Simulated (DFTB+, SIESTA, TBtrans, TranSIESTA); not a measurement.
# Green-function transport: tolanedithiolate between two C chains (relaxed at zero bias, lead layers held)

Aim: how much does the transmission of tolanedithiolate between two C chains (relaxed at zero bias, lead layers held) hang on the level of theory, and what does each level cost? The current runs along the third cell vector; the first and last atoms are layers of the leads.

Calculated with SIESTA 5.4.2, TranSIESTA 5.4.2, TBtrans 5.4.2, DFTB+ 25.1 with libNEGF and DFTB+ 25.1; PBE, numerical atomic orbitals (DZP), PseudoDojo norm-conserving files converted to PSML; other levels are named step by step, in the first sound run; inputs show where later runs differ.

### 1. The starting structure

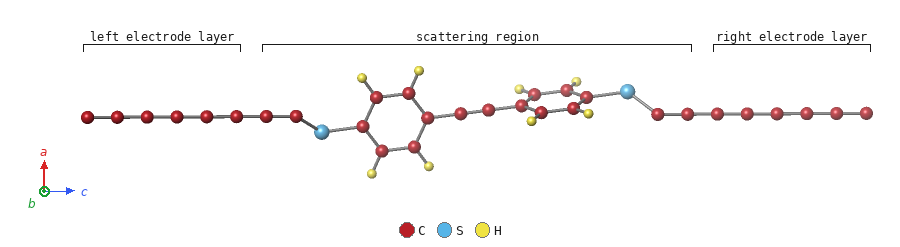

Start, viewed from the side, with the c axis across the page; carbon red, sulfur blue, hydrogen yellow.

The cell holds 40 atoms: 30 C, 2 S and 8 H. Cell: a = 11.603 Å, b = 12.444 Å, c = 34.735 Å, α = 90.0°, β = 90.0°, γ = 90.0°. Regions: left electrode layer, 6 atoms (6 C); scattering region, 28 atoms (18 C, 2 S and 8 H); right electrode layer, 6 atoms (6 C). Vacuum lies along a and b. The structure's axis is c.

### 2. Relaxing the channel

Contact distances set the coupling to the leads, so they are relaxed before any transport step; the lead layers are held so that they stay copies of the electrode cell.

Contents of RELAX.fdf:

```
SystemLabel RELAX
NumberOfAtoms 40
NumberOfSpecies 3
%block ChemicalSpeciesLabel
  1 6 C
  2 16 S
  3 1 H
%endblock ChemicalSpeciesLabel
LatticeConstant 1.0 Ang
%block LatticeVectors
  11.602831 0.000000 0.000000
  0.000000 12.444446 0.000000
  0.000000 0.000000 34.734549
%endblock LatticeVectors
AtomicCoordinatesFormat Ang
%block AtomicCoordinatesAndAtomicSpecies
  5.801416 6.222223 0.640000 1
  5.801416 6.222223 1.920000 1
  5.801416 6.222223 3.200000 1
  5.801416 6.222223 4.480000 1
  5.801416 6.222223 5.760000 1
  5.801416 6.222223 7.040000 1
  5.801416 6.222223 8.320000 1
  5.801416 6.222223 9.600000 1
  5.066952 5.192530 10.809461 2
  7.401877 5.744856 12.480560 3
  5.300104 5.230754 12.572528 1
  3.250000 4.697712 13.010362 3
  6.550458 5.529887 13.121376 1
  4.227601 4.940723 13.420500 1
  6.723801 5.549440 14.508912 1
  4.400099 4.960300 14.807877 1
  7.701596 5.783554 14.923661 3
  5.648346 5.265904 15.352940 1
  3.556183 4.734116 15.455453 3
  5.826014 5.285617 16.771592 1
  5.975763 5.302039 17.963497 1
  6.154373 5.321327 19.382036 1
  6.759398 3.250000 19.500686 3
  5.599058 7.399045 19.588889 3
  6.568836 4.168414 20.051108 1
  5.917550 6.494236 20.101468 1
  6.744063 4.188443 21.438131 1
  6.092728 6.513432 21.488772 1
  7.070339 3.283250 21.945226 3
  5.911607 7.438366 22.030500 3
  6.501503 5.358837 22.162497 1
  6.737678 5.371284 23.925493 2
  5.801416 6.222223 25.134549 1
  5.801416 6.222223 26.414549 1
  5.801416 6.222223 27.694549 1
  5.801416 6.222223 28.974549 1
  5.801416 6.222223 30.254549 1
  5.801416 6.222223 31.534549 1
  5.801416 6.222223 32.814549 1
  5.801416 6.222223 34.094549 1
%endblock AtomicCoordinatesAndAtomicSpecies
XC.Functional GGA
XC.Authors PBE
PAO.BasisSize DZP
PAO.EnergyShift 0.01 Ry
PAO.SplitNorm 0.15
Mesh.Cutoff 250 Ry
ElectronicTemperature 800 K
Spin non-polarized
MaxSCFIterations 100
SCF.MustConverge false
SCF.DM.Tolerance 0.0002
SCF.H.Tolerance 0.002 eV
SCF.Mixer.Method Pulay
SCF.Mixer.Weight 0.1
SCF.Mixer.History 10
WriteMullikenPop 1
%block kgrid.MonkhorstPack
  1 0 0 0.0
  0 1 0 0.0
  0 0 3 0.0
%endblock kgrid.MonkhorstPack
MD.TypeOfRun Broyden
MD.Steps 40
MD.MaxForceTol 0.05 eV/Ang
MD.MaxDispl 0.15 Ang
Geometry.Must.Converge false
WriteForces true
WriteMDXmol true
%block Geometry.Constraints
  atom [1 -- 6]
  atom [35 -- 40]
%endblock Geometry.Constraints
```

On the command line:

```console
> OMP_NUM_THREADS=1 mpirun -n 2 siesta RELAX.fdf > relax.out
```

The program printed:

```text
[set-up: chosen lines alone; mixer, timer, moment and ruler lines and repeats of a warning are left out throughout]
                           *  WELCOME TO SIESTA  *
reinit: Reading from file RELAX.fdf
reinit: System Label: RELAX
%block PAO.Basis                 # Define Basis set
# WARNING: This information might be incomplete!
C                     2                    # Species label, number of l-shells
 n=2   0   2                         # n, l, Nzeta
   4.484      3.048
   1.000      1.000
 n=2   1   2 P   1                   # n, l, Nzeta, Polarization, NzetaPol
   5.436      3.692
   1.000      1.000
S                     2                    # Species label, number of l-shells
 n=3   0   2                         # n, l, Nzeta
   4.449      3.085
   1.000      1.000
 n=3   1   2 P   1                   # n, l, Nzeta, Polarization, NzetaPol
   5.501      3.851
   1.000      1.000
H                     1                    # Species label, number of l-shells
 n=1   0   2 P   1                   # n, l, Nzeta, Polarization, NzetaPol
   5.233      3.529
   1.000      1.000
%endblock PAO.Basis
siesta: System type = chain
initatomlists: Number of atoms, orbitals, and projectors:     40   456   316
redata: Spin configuration                          = none
redata: Mesh Cutoff                                 =   250.0000 Ry
redata: Max. number of SCF Iter                     =      100
Total number of electrons:   140.000000
siesta: k-grid: Number of k-points = 2
  [ 1 -- 6 ]
  [ 35 -- 40 ]
                        Begin Broyden opt. move =      0
Attempting to read DM from file... Failed...
InitMesh: MESH = 120 x 120 x 360 = 5184000
InitMesh: Mesh cutoff (required, used) =   250.000   256.988 Ry
[...]
iscf     Eharris(eV)        E_KS(eV)     FreeEng(eV)     dDmax    Ef(eV) dHmax(eV)
   scf:    1    -5587.971830    -5589.328808    -5589.336982  1.933535 -5.734446 11.064899
   scf:    2    -5609.112803    -5603.101290    -5603.104498  0.223121 -5.477351  5.161384
   scf:    3    -5606.661853    -5605.003752    -5605.006609  0.036322 -5.295922  4.156804
   scf:    4    -5608.074378    -5607.161318    -5607.163995  0.075407 -4.704782  1.555903
   scf:    5    -5607.608694    -5607.438115    -5607.441039  0.026646 -4.453956  1.056889
   scf:    6    -5607.548275    -5607.528343    -5607.531525  0.018305 -4.330273  0.355271
   scf:    7    -5607.550547    -5607.543390    -5607.546546  0.004119 -4.311297  0.117388
   scf:    8    -5607.548601    -5607.546296    -5607.549449  0.001270 -4.301258  0.084912
   scf:    9    -5607.548277    -5607.547407    -5607.550560  0.000906 -4.296039  0.052083
   scf:   10    -5607.547848    -5607.547738    -5607.550882  0.000894 -4.300111  0.039033
   scf:   11    -5607.548301    -5607.548066    -5607.551215  0.000937 -4.299549  0.011560
   scf:   12    -5607.548130    -5607.548107    -5607.551263  0.000573 -4.301144  0.005574
[... 82 or more further cycles, with the geometry moves between them ...]
   scf:    4    -5609.107846    -5609.107838    -5609.110661  0.000072 -4.323973  0.002491
   scf:    5    -5609.107843    -5609.107841    -5609.110664  0.000042 -4.323974  0.001236
SCF Convergence by DM+H criterion
max |DM_out - DM_in|         :     0.0000422129
max |H_out - H_in|      (eV) :     0.0012363267
SCF cycle converged after 5 iterations
[...]
siesta: E_KS(eV) =            -5609.1078
[...]
Max    0.062845    constrained
[...]
Begin Broyden opt. move =     25
[...]
InitMesh: MESH = 120 x 120 x 360 = 5184000
InitMesh: Mesh cutoff (required, used) =   250.000   256.988 Ry
[...]
iscf     Eharris(eV)        E_KS(eV)     FreeEng(eV)     dDmax    Ef(eV) dHmax(eV)
   scf:    1    -5609.116443    -5609.113466    -5609.116279  0.002488 -4.323228  0.076472
   scf:    2    -5609.063629    -5609.097734    -5609.100524  0.005591 -4.319433  0.512645
   scf:    3    -5609.115542    -5609.113812    -5609.116623  0.004927 -4.322884  0.007836
   scf:    4    -5609.113827    -5609.113821    -5609.116633  0.000052 -4.322963  0.002449
   scf:    5    -5609.113826    -5609.113824    -5609.116637  0.000065 -4.323031  0.001039
SCF Convergence by DM+H criterion
max |DM_out - DM_in|         :     0.0000653223
max |H_out - H_in|      (eV) :     0.0010392015
SCF cycle converged after 5 iterations
[...]
siesta: E_KS(eV) =            -5609.1138
[...]
[... cut ...]
[...]
Begin Broyden opt. move =     26
[...]
InitMesh: MESH = 120 x 120 x 360 = 5184000
InitMesh: Mesh cutoff (required, used) =   250.000   256.988 Ry
[...]
iscf     Eharris(eV)        E_KS(eV)     FreeEng(eV)     dDmax    Ef(eV) dHmax(eV)
   scf:    1    -5609.116578    -5609.117795    -5609.120607  0.001488 -4.322079  0.046724
   scf:    2    -5609.102460    -5609.112952    -5609.115751  0.003112 -4.321126  0.307566
   scf:    3    -5609.118412    -5609.117899    -5609.120710  0.002749 -4.322081  0.005725
   scf:    4    -5609.117903    -5609.117901    -5609.120713  0.000032 -4.322190  0.002104
   scf:    5    -5609.117903    -5609.117903    -5609.120714  0.000036 -4.322308  0.000668
SCF Convergence by DM+H criterion
max |DM_out - DM_in|         :     0.0000360083
max |H_out - H_in|      (eV) :     0.0006683596
SCF cycle converged after 5 iterations
[...]
siesta: E_KS(eV) =            -5609.1179
[...]
Max    0.046544    constrained
[...]
outcoor: Relaxed atomic coordinates (Ang):
[...]
siesta: Final energy (eV):
siesta:  Band Struct. =   -1757.786988
siesta:       Kinetic =    3607.718901
siesta:       Hartree =   10486.852870
siesta:         Edftu =       0.000000
siesta:       Eso     =       0.000000
siesta:    Ext. field =       0.000000
siesta:         Exch. =   -1801.047998
siesta:         Corr. =    -165.733387
siesta:     Bulk bias =       0.000000
siesta:   Exch.-corr. =   -1966.781385
siesta:  Ion-electron =  -24205.196391
siesta:       Ion-ion =    6468.288102
siesta:       Ekinion =       0.000000
siesta: D3 dispersion =       0.000000
siesta:         Total =   -5609.117903
siesta:         Fermi =      -4.322308
[...]
WARNING: BASIS_ENTHALPY and BASIS_HARRIS_ENTHALPY files are deprecated. They will be removed in future releases.
[...]
Job completed
Job completed
```

Run time: 18 min. Hardware: 2 MPI ranks of Intel Xeon Platinum 8259CL at 2.50GHz (Skylake/Cascade Lake), shared host; peak memory 1.1 GiB.

Relaxation path:

```tsv
step	energy less that of the first step (eV)
1	0.0000
4	-0.9749
7	-1.2008
9	-1.3245
12	-1.4753
15	-1.5183
18	-1.5360
20	-1.5415
23	-1.5493
26	-1.5657
```

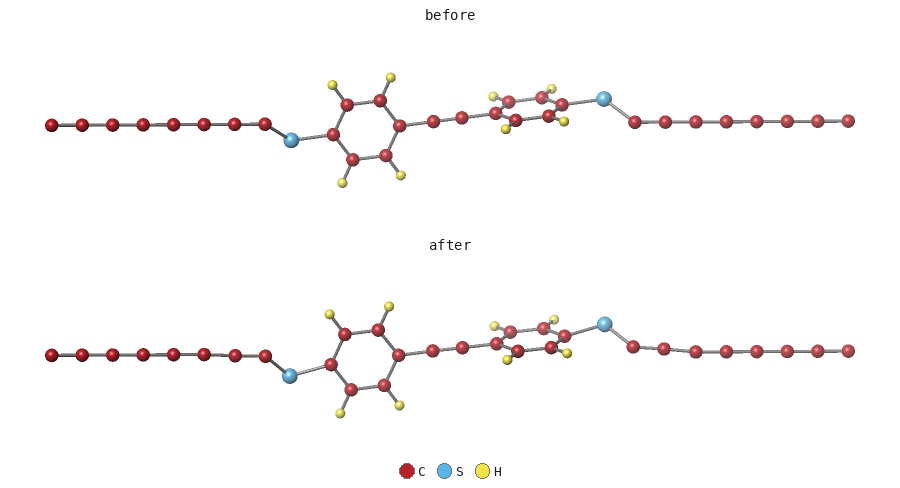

The structure before and after the relaxation, drawn at the same scale.

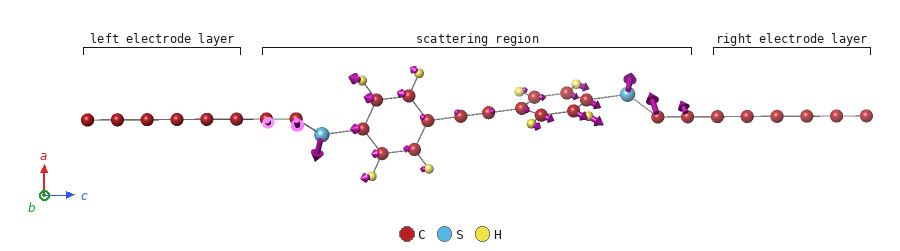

Displacements in the relaxation, exaggerated; the longest in the cell stands for 0.32 Å.

The atoms that moved most (Å):

```tsv
atom	dx	dy	dz	length
C8	-0.101	-0.305	0.048	0.325
C33	0.212	-0.209	-0.050	0.302
S32	0.179	-0.234	0.056	0.300
S9	-0.245	-0.155	-0.043	0.293
C7	-0.064	-0.157	0.044	0.175
C34	0.125	-0.099	-0.045	0.166
H10	0.036	0.087	-0.127	0.158
H30	-0.073	0.050	0.125	0.153
```

Final coordinates:

```cif
data_structure
_symmetry_space_group_name_H-M 'P 1'
_symmetry_Int_Tables_number 1
_cell_length_a 11.6028
_cell_length_b 12.4444
_cell_length_c 34.7345
_cell_angle_alpha 90.000
_cell_angle_beta 90.000
_cell_angle_gamma 90.000
_cell_volume 5015.35
loop_
_atom_site_label
_atom_site_type_symbol
_atom_site_fract_x
_atom_site_fract_y
_atom_site_fract_z
_atom_site_occupancy
C1 C 0.50000 0.50000 0.01843 1
C2 C 0.50000 0.50000 0.05528 1
C3 C 0.50000 0.50000 0.09213 1
C4 C 0.50000 0.50000 0.12898 1
C5 C 0.50000 0.50000 0.16583 1
C6 C 0.50000 0.50000 0.20268 1
C7 C 0.49447 0.48740 0.24079 1
C8 C 0.49126 0.47553 0.27777 1
S9 S 0.41558 0.40477 0.30996 1
H10 H 0.64105 0.46859 0.35566 1
C11 C 0.45725 0.42595 0.35898 1
H12 H 0.27861 0.38178 0.37177 1
C13 C 0.56708 0.45004 0.37478 1
C14 C 0.36446 0.40059 0.38421 1
C15 C 0.58201 0.44930 0.41515 1
C16 C 0.37986 0.39947 0.42433 1
H17 H 0.66770 0.46744 0.42769 1
C18 C 0.48933 0.42449 0.44078 1
H19 H 0.30630 0.37991 0.44342 1
C20 C 0.50462 0.42584 0.48204 1
C21 C 0.51588 0.42871 0.51775 1
C22 C 0.52954 0.43020 0.55908 1
H23 H 0.58393 0.26150 0.56286 1
H24 H 0.47999 0.59868 0.56575 1
C25 C 0.56606 0.33618 0.57917 1
C26 C 0.50695 0.52485 0.58118 1
C27 C 0.57834 0.33734 0.61941 1
C28 C 0.51982 0.52653 0.62163 1
H29 H 0.60610 0.26350 0.63478 1
H30 H 0.50321 0.60176 0.63784 1
C31 C 0.55531 0.43190 0.64113 1
S32 S 0.59608 0.41281 0.69041 1
C33 C 0.51826 0.48323 0.72217 1
C34 C 0.51079 0.49202 0.75917 1
C35 C 0.50000 0.50000 0.79732 1
C36 C 0.50000 0.50000 0.83417 1
C37 C 0.50000 0.50000 0.87102 1
C38 C 0.50000 0.50000 0.90787 1
C39 C 0.50000 0.50000 0.94472 1
C40 C 0.50000 0.50000 0.98157 1
```

Numbers from this step:

| Property | Result |
| --- | --- |
| free energy | -5609.1207 eV |
| Fermi energy | -4.322 eV |
| orbitals | 456 |
| largest force component on a free atom | 0.04654 eV/Å |
| geometry steps | 27 |

The path lists 10 of the run's 27 geometries, picked evenly, with step numbers rebuilt afterwards that can be off by one. From the first geometry to the last the energy changes by -1.57 eV.

### 3. Bulk run of the lead

This step: PBE, numerical atomic orbitals (DZP), PseudoDojo norm-conserving files converted to PSML; periodic bulk run (SIESTA 5.4.2).

System of this step: principal layer of the lead. The cell holds 6 atoms: 6 C. Its edges and angles: a = 11.603 Å, b = 12.444 Å, c = 7.680 Å, α = 90.0°, β = 90.0°, γ = 90.0°. Vacuum lies along a and b. The structure's axis is c.

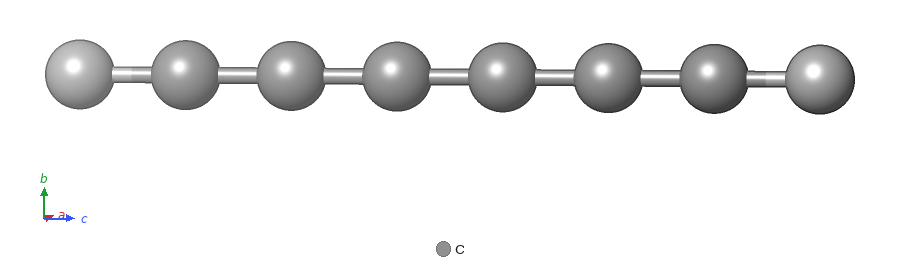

The cell of this step (carbon grey). Some periodic images of atoms are drawn too.

First the electrode alone: a periodic run of one principal layer, saved for the self-energies. Its Fermi level is the reference for all that follows.

Contents of ELEC.fdf:

```
SystemLabel ELEC
NumberOfAtoms 6
NumberOfSpecies 3
%block ChemicalSpeciesLabel
  1 6 C
  2 16 S
  3 1 H
%endblock ChemicalSpeciesLabel
LatticeConstant 1.0 Ang
%block LatticeVectors
  11.602831 0.000000 0.000000
  0.000000 12.444446 0.000000
  0.000000 0.000000 7.680000
%endblock LatticeVectors
AtomicCoordinatesFormat Ang
%block AtomicCoordinatesAndAtomicSpecies
  5.801416 6.222223 0.640000 1
  5.801416 6.222223 1.920000 1
  5.801416 6.222223 3.200000 1
  5.801416 6.222223 4.480000 1
  5.801416 6.222223 5.760000 1
  5.801416 6.222223 7.040000 1
%endblock AtomicCoordinatesAndAtomicSpecies
XC.Functional GGA
XC.Authors PBE
PAO.BasisSize DZP
PAO.EnergyShift 0.01 Ry
PAO.SplitNorm 0.15
Mesh.Cutoff 250 Ry
ElectronicTemperature 300 K
Spin non-polarized
MaxSCFIterations 200
SCF.MustConverge true
SCF.DM.Tolerance 0.0001
SCF.H.Tolerance 0.001 eV
SCF.Mixer.Method Pulay
SCF.Mixer.Weight 0.1
SCF.Mixer.History 10
WriteMullikenPop 1
%block kgrid.MonkhorstPack
  1 0 0 0.0
  0 1 0 0.0
  0 0 40 0.0
%endblock kgrid.MonkhorstPack
Diag.ParallelOverK true
TS.HS.Save true
TS.DE.Save true
```

On the command line:

```console
> OMP_NUM_THREADS=1 mpirun -n 2 siesta ELEC.fdf > dzp.lead.out
```

The program printed:

```text
[set-up: chosen lines alone; mixer, timer, moment and ruler lines and repeats of a warning are left out throughout]
                           *  WELCOME TO SIESTA  *
reinit: Reading from file ELEC.fdf
reinit: System Label: ELEC
%block PAO.Basis                 # Define Basis set
# WARNING: This information might be incomplete!
C                     2                    # Species label, number of l-shells
 n=2   0   2                         # n, l, Nzeta
   4.484      3.048
   1.000      1.000
 n=2   1   2 P   1                   # n, l, Nzeta, Polarization, NzetaPol
   5.436      3.692
   1.000      1.000
S                     2                    # Species label, number of l-shells
 n=3   0   2                         # n, l, Nzeta
   4.449      3.085
   1.000      1.000
 n=3   1   2 P   1                   # n, l, Nzeta, Polarization, NzetaPol
   5.501      3.851
   1.000      1.000
H                     1                    # Species label, number of l-shells
 n=1   0   2 P   1                   # n, l, Nzeta, Polarization, NzetaPol
   5.233      3.529
   1.000      1.000
%endblock PAO.Basis
siesta: System type = chain
initatomlists: Number of atoms, orbitals, and projectors:      6    78    48
redata: Spin configuration                          = none
redata: Mesh Cutoff                                 =   250.0000 Ry
redata: Max. number of SCF Iter                     =      200
Total number of electrons:    24.000000
siesta: k-grid: Number of k-points = 21
Attempting to read DM from file... Failed...
InitMesh: MESH = 120 x 120 x 80 = 1152000
InitMesh: Mesh cutoff (required, used) =   250.000   256.988 Ry
[...]
iscf     Eharris(eV)        E_KS(eV)     FreeEng(eV)     dDmax    Ef(eV) dHmax(eV)
   scf:    1     -981.217827     -973.692736     -973.696421  1.930714 -6.344990  3.855190
   scf:    2     -973.997859     -973.847353     -973.851038  0.010754 -6.099251  3.276444
   scf:    3     -974.534940     -974.262657     -974.266338  0.067537 -4.744876  0.082888
   scf:    4     -974.116835     -974.200788     -974.204471  0.031220 -5.406335  1.294021
   scf:    5     -974.304233     -974.263084     -974.266765  0.028287 -4.822237  0.020331
mix: Pulay -- inversion failed, > SVD [rank/size] 2 / 4
   scf:    6     -974.263105     -974.263097     -974.266778  0.000471 -4.812543  0.000454
   scf:    7     -974.263097     -974.263097     -974.266778  0.000014 -4.812586  0.000469
SCF Convergence by DM+H criterion
max |DM_out - DM_in|         :     0.0000139157
max |H_out - H_in|      (eV) :     0.0004687520
SCF cycle converged after 7 iterations
[...]
siesta: E_KS(eV) =             -974.2631
[...]
Max    0.004303    constrained
[...]
siesta: Final energy (eV):
siesta:  Band Struct. =    -314.062622
siesta:       Kinetic =     656.701465
siesta:       Hartree =    1583.702196
siesta:         Edftu =       0.000000
siesta:       Eso     =       0.000000
siesta:    Ext. field =       0.000000
siesta:         Exch. =    -314.770062
siesta:         Corr. =     -28.551785
siesta:     Bulk bias =       0.000000
siesta:   Exch.-corr. =    -343.321847
siesta:  Ion-electron =   -3764.610802
siesta:       Ion-ion =     893.265892
siesta:       Ekinion =       0.000000
siesta: D3 dispersion =       0.000000
siesta:         Total =    -974.263097
siesta:         Fermi =      -4.812586
[...]
WARNING: BASIS_ENTHALPY and BASIS_HARRIS_ENTHALPY files are deprecated. They will be removed in future releases.
[...]
Mulliken Atomic Populations:
Atom #   charge [q] valence [e]  Species
     1     0.000026    3.999974  C
     2    -0.000051    4.000051  C
     3     0.000026    3.999974  C
     4     0.000026    3.999974  C
     5    -0.000051    4.000051  C
     6     0.000026    3.999974  C
--------------------
 Total    -0.000000
[...]
Job completed
Job completed
```

Elapsed: 10 s, on 2 MPI ranks; peak memory 0.48 GiB.

Numbers from this step:

```yaml
free_energy: -974.2668 eV
fermi_energy: -4.813 eV
orbitals: 78
largest_coupling_past_the_next_principal_layer: 0 eV
```

SIESTA lists orbital radii in bohr. The longest on the lead's atoms, 5.44 bohr, is 2.88 Å, so two such orbitals overlap up to 5.75 Å; the nearest atoms of layers two apart are 8.96 Å apart. The projectors of the pseudopotentials let the Hamiltonian reach a little farther than the overlap.

The open system couples each principal layer to its neighbours alone. The stored Hamiltonian has no element past the next layer.

(Continued in part 2 of 4.)

[Logs are printed without paths, hosts, clocks, repeated set-up lines and the standing remarks that a program may print on its own settings, such as how far it seeks lower states.]

[Hosts, paths, dates, database ids (printed as entryN), source tags and the programs' standing remarks are cut or masked in the printed files.]

[The hand estimate by Mott's formula is printed only where it lies within 25 % of the full integral.]
